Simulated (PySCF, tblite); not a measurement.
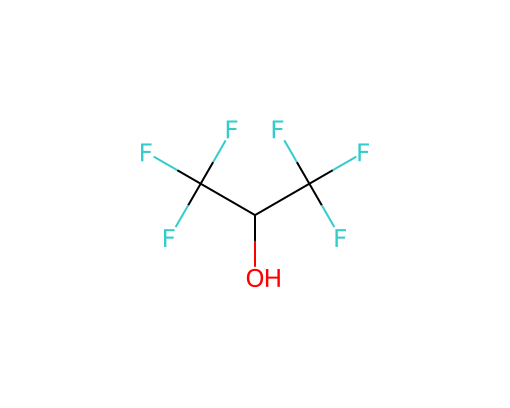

Skeletal drawing of a molecule.

> Write the SMILES.

OC(C(F)(F)F)C(F)(F)F

> What is the molecular formula?

C3H2F6O.

> An optimisation with GFN2-xTB gave a structure of which point group?

C1.

The parts below concern this one geometry. Atoms keep their numbers from picture to picture. The computed structure is the end point of a GFN2-xTB optimisation. A GFN2-xTB frequency run at this geometry shows a minimum.

NMR shielding

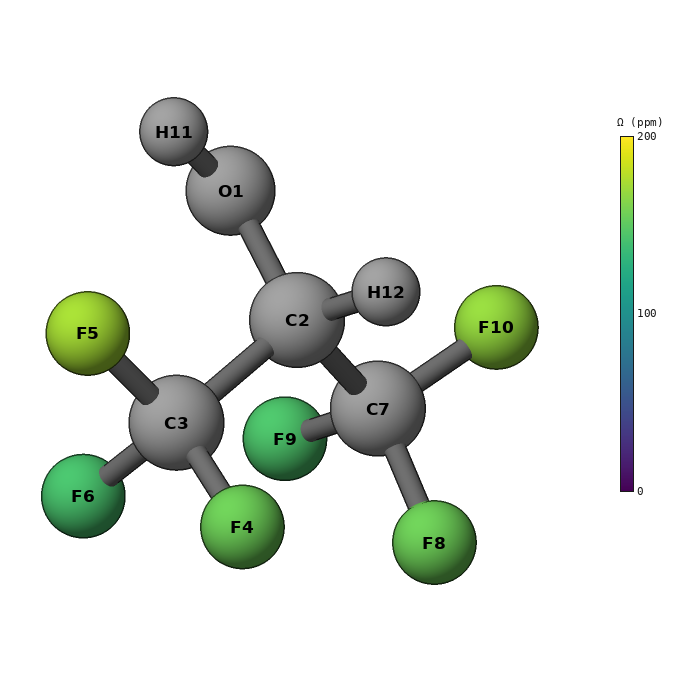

The F atoms are coloured by the span of their shielding tensor. A GFN2-xTB frequency run at this geometry shows a minimum. Level of theory: GIAO PBE0/pcSseg-1 NMR shielding, non-relativistic, gas phase (PySCF 2.14.0). Principal shieldings σ11 ≤ σ22 ≤ σ33, span Ω = σ33 − σ11, skew κ = 3(σiso − σ22)/Ω.

Give the shielding tensors of the F atoms.

| atom | σ11 | σ22 | σ33 | σiso | Ω | κ |
| --- | --- | --- | --- | --- | --- | --- |
| F4 | 176.8 | 259.2 | 332.9 | 256.3 | 156.0 | −0.06 |
| F5 | 177.8 | 264.3 | 351.1 | 264.4 | 173.3 | 0.00 |
| F6 | 195.3 | 275.5 | 337.8 | 269.5 | 142.5 | −0.13 |
| F8 | 180.8 | 258.0 | 336.9 | 258.6 | 156.1 | 0.01 |
| F9 | 191.5 | 273.8 | 336.0 | 267.1 | 144.5 | −0.14 |
| F10 | 174.4 | 246.2 | 342.6 | 254.4 | 168.2 | 0.15 |

Shieldings and span in ppm.

Electronic properties

A GFN2-xTB frequency run at this geometry shows a minimum. Level of theory: PBE0/pcSseg-1, gas phase (PySCF 2.14.0).

Predict the main results.

- dipole moment: 2.58 D
- HOMO energy (Kohn–Sham orbital): −9.47 eV
- LUMO energy (Kohn–Sham orbital): 0.66 eV
- HOMO–LUMO gap: 10.13 eV

Charges

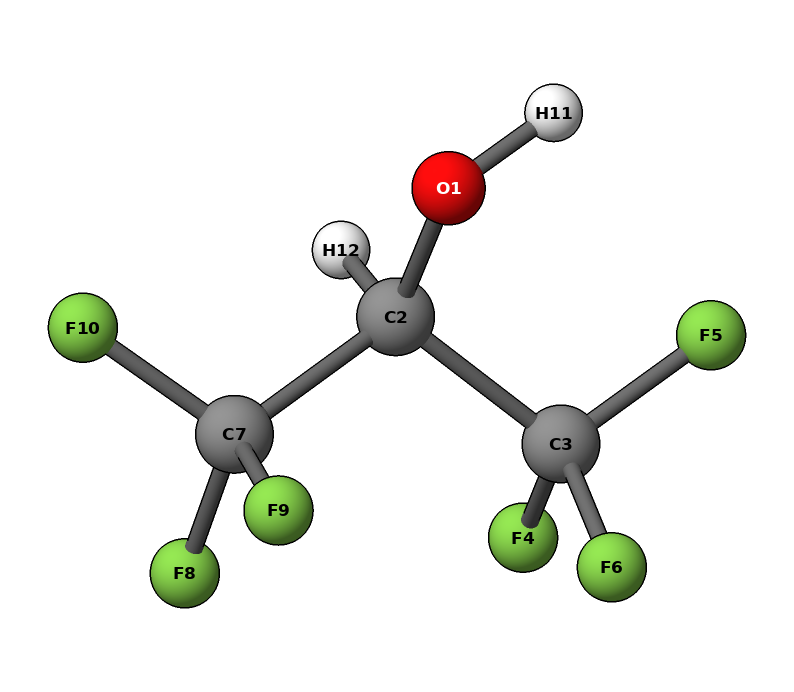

The questions are on ESP-fitted charges. A GFN2-xTB frequency run at this geometry shows a minimum. Method: PBE0/pcSseg-1, gas phase (PySCF 2.14.0).

> Which atom carries the highest charge (most positive or least negative)?

C3 (0.54 e).

> And the lowest?

O1 (−0.51 e).

Give the ESP-fitted charges atom by atom.

```json
{"atom": "O1", "value (e)": "−0.51"}
{"atom": "C2", "value (e)": "−0.17"}
{"atom": "C3", "value (e)": "0.54"}
{"atom": "F4", "value (e)": "−0.18"}
{"atom": "F5", "value (e)": "−0.18"}
{"atom": "F6", "value (e)": "−0.15"}
{"atom": "C7", "value (e)": "0.53"}
{"atom": "F8", "value (e)": "−0.19"}
{"atom": "F9", "value (e)": "−0.14"}
{"atom": "F10", "value (e)": "−0.15"}
{"atom": "H11", "value (e)": "0.43"}
{"atom": "H12", "value (e)": "0.17"}
```

Quadrupole coupling

A GFN2-xTB frequency run at this geometry shows a minimum. Electric field gradients from the ground-state density, PBE0/pcSseg-1 (PySCF 2.14.0), non-relativistic apart from any core potentials.

Give the largest field-gradient component, the quadrupole coupling constant and the asymmetry for 17O at O1 (Q = −25.6 mb).

```csv
atom,V_zz (a.u.),e²qQ/h (MHz),η
O1,−2.006,12.06,0.98
```

Cost: one of the runs behind this, the PBE0/pcSseg-1 NMR shielding run (12 atoms in its input), took 54 s (wall time) on one thread (processor not recorded).
